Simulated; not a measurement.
**Cf⁴⁺: atomic calculation**

System: Cf⁴⁺ (Z = 98, 94 electrons) in the configuration [Rn] 5f7 7s1 (high spin).
Method: non-relativistic Kohn-Sham, PBE, spin-polarised, spherical densities, point nucleus (the in-house radial solver).

### Key numbers

| quantity | value |
| --- | --- |
| outcome | converged |
| total energy | −29817.6288 hartree |
| kinetic energy | 29812.1363 hartree |
| electron–nucleus energy | −70557.7508 hartree |
| Hartree energy | 11409.1296 hartree |
| exchange–correlation energy | −481.143908 hartree |
| radius at density 0.001 e/bohr³ | 4.07 bohr |
| SCF iterations | 15 |
| hardware | 1 CPU thread, shared host |

### Remarks

Relativity is left out, which matters for an atom this heavy.

### Input file
```
Z 98
configuration [Rn] 5f7 7s1 6d0 7p0 6f0
relativity non-relativistic
functional pbe,pbe
spin polarised
nucleus point
```

Energies in input and log are in hartree, lengths in bohr.

### Output
```
1s      1   1.0000       -4211.60782271
2s      1   1.0000        -741.59570370
2p      1   3.0000        -719.12406069
3s      1   1.0000        -192.31640967
3p      1   3.0000        -181.16953425
3d      1   5.0000        -160.33982359
4s      1   1.0000         -51.59278667
4p      1   3.0000         -46.33012365
4d      1   5.0000         -36.48721526
4f      1   7.0000         -22.76204208
5s      1   1.0000         -12.92073615
5p      1   3.0000         -10.79200433
5d      1   5.0000          -7.01435784
5f      1   7.0000          -2.52276238
6s      1   1.0000          -3.17859155
6p      1   3.0000          -2.52025642
7s      1   1.0000          -1.17478984
6d      1   0.0000          -1.51099842
7p      1   0.0000          -0.98295517
6f      1   0.0000          -0.69975032
1s      2   1.0000       -4211.60740009
2s      2   1.0000        -741.59122978
2p      2   3.0000        -719.12143763
3s      2   1.0000        -192.26154532
3p      2   3.0000        -181.11906834
3d      2   5.0000        -160.30260742
4s      2   1.0000         -51.57224777
4p      2   3.0000         -46.30810118
4d      2   5.0000         -36.46063983
4f      2   7.0000         -22.71986100
5s      2   1.0000         -12.74537784
5p      2   3.0000         -10.61078253
5d      2   5.0000          -6.82341845
5f      2   0.0000          -2.33711645
6s      2   1.0000          -3.06955063
6p      2   3.0000          -2.43002168
7s      2   0.0000          -1.11847794
6d      2   0.0000          -1.45188316
7p      2   0.0000          -0.92475481
6f      2   0.0000          -0.64776416
Etot -29817.628753503697
Ekin 29812.136341583584
Encl -70557.75079103424
Eh 11409.129604020127
Exc -481.1439080731652
err 3.838422835957401e-09
it 15
```

### Orbitals

```
orbital  occupation  energy (eV)  ⟨r⟩ (bohr)  outer maximum (bohr)
  1s up           1    −114603.7     0.01542                0.0102
1s down           1    −114603.7     0.01542                0.0102
  2s up           1     −20179.8     0.06440                0.0553
2s down           1     −20179.7     0.06440                0.0553
  2p up           3     −19568.4     0.05426                0.0428
2p down           3     −19568.3     0.05426                0.0428
  3s up           1      −5233.2      0.1595                 0.149
3s down           1      −5231.7      0.1595                 0.149
  3p up           3      −4929.9      0.1510                 0.139
3p down           3      −4928.5      0.1510                 0.139
  3d up           5      −4363.1      0.1305                 0.108
3d down           5      −4362.1      0.1305                 0.108
  4s up           1      −1403.9      0.3366                 0.322
4s down           1      −1403.4      0.3365                 0.322
  4p up           3      −1260.7      0.3349                 0.318
4p down           3      −1260.1      0.3348                 0.318
  4d up           5     −992.868      0.3287                 0.305
4d down           5     −992.145      0.3286                 0.305
  4f up           7     −619.387      0.3109                 0.255
4f down           7     −618.239      0.3108                 0.255
  5s up           1     −351.591      0.6810                 0.651
5s down           1     −346.819      0.6794                 0.649
  5p up           3     −293.665      0.7051                 0.667
5p down           3     −288.734      0.7033                 0.665
  5d up           5     −190.870      0.7676                 0.706
5d down           5     −185.675      0.7663                 0.703
  6s up           1      −86.494       1.451                  1.35
6s down           1      −83.527       1.471                  1.37
  5f up           7      −68.648      0.9799                 0.815
  6p up           3      −68.580       1.585                  1.45
6p down           3      −66.124       1.609                  1.47
5f down           0      −63.596      0.9930                 0.813
  6d up           0      −41.116       1.999                  1.76
6d down           0      −39.508       2.024                  1.79
  7s up           1      −31.968       3.044                  2.90
7s down           0      −30.435       3.042                  2.92
  7p up           0      −26.748       3.385                  3.22
  6f up           0      −19.041       3.417                  3.03
```

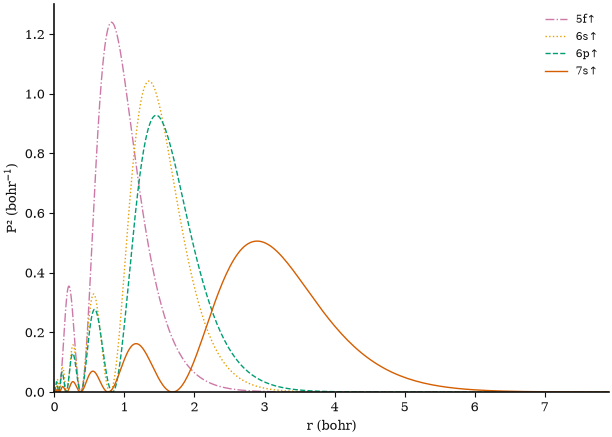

Figure 1. The radial probability densities P² of 6p up, 7s up, 5f up and 6s up. 5f up: outer maximum at 0.815 bohr, ⟨r⟩ = 0.980 bohr, 1 node, eigenvalue −68.6 eV; 6s up: outer maximum at 1.35 bohr, ⟨r⟩ = 1.45 bohr, 5 nodes, eigenvalue −86.5 eV; 6p up: outer maximum at 1.45 bohr, ⟨r⟩ = 1.59 bohr, 4 nodes, eigenvalue −68.6 eV; 7s up: outer maximum at 2.90 bohr, ⟨r⟩ = 3.04 bohr, 6 nodes, eigenvalue −32.0 eV. The innermost lobes are too small to be seen at this scale.

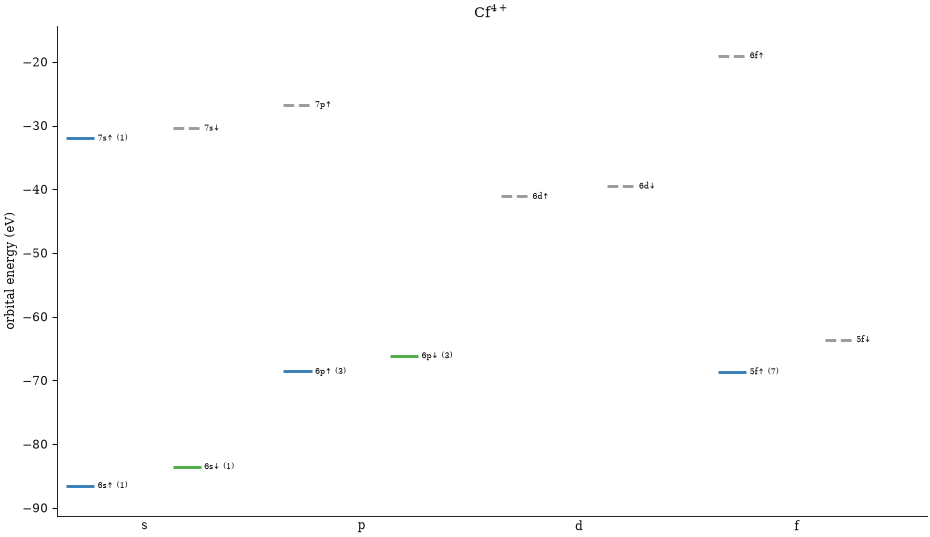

Figure 2. The outer levels are drawn by angular momentum (occupations in brackets, up spins at the left of each column and down spins at the right, empty levels dashed). The highest occupied level is 7s up at −32.0 eV. From the top down the occupied levels run 7s up (−32.0 eV), 6p down (−66.1 eV), 6p up (−68.6 eV), 5f up (−68.6 eV), 6s down (−83.5 eV), 6s up (−86.5 eV). The lowest empty level drawn is 5f down at −63.6 eV. The largest exchange splitting (down less up) among the shells drawn in both spins is that of 5f, 5.05 eV. The order isn't aufbau: the empty 5f down, 6d up and 6d down levels lie under the highest occupied one.

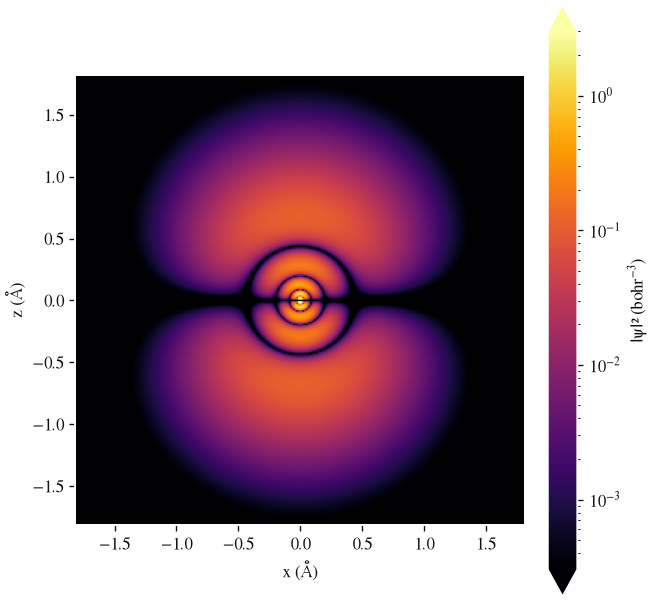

Figure 3. One occupied orbital of down spin is shown. In the xz plane through the nucleus, the colour gives |ψ|² on a logarithmic scale. (1 bohr = 0.529 Å.) The radial function comes from the spherical calculation and is multiplied by a real spherical harmonic; the overall sign is chosen so that the largest lobe of P(r) is positive. It is 6p(z) of down spin. It has the nodal plane xy and 4 radial nodes, at r = 0.0613, 0.168, 0.376 and 0.828 bohr; only the outer 3 can be made out at this scale. The outermost maximum of P² lies at 1.47 bohr, ⟨r⟩ = 1.61 bohr, 90 % of the charge lies within 2.28 bohr, and the eigenvalue is −66.1 eV, with 3 electrons in the shell for this spin.

Timing: the run behind this needed 0.4 s of wall time on one thread (processor not recorded).
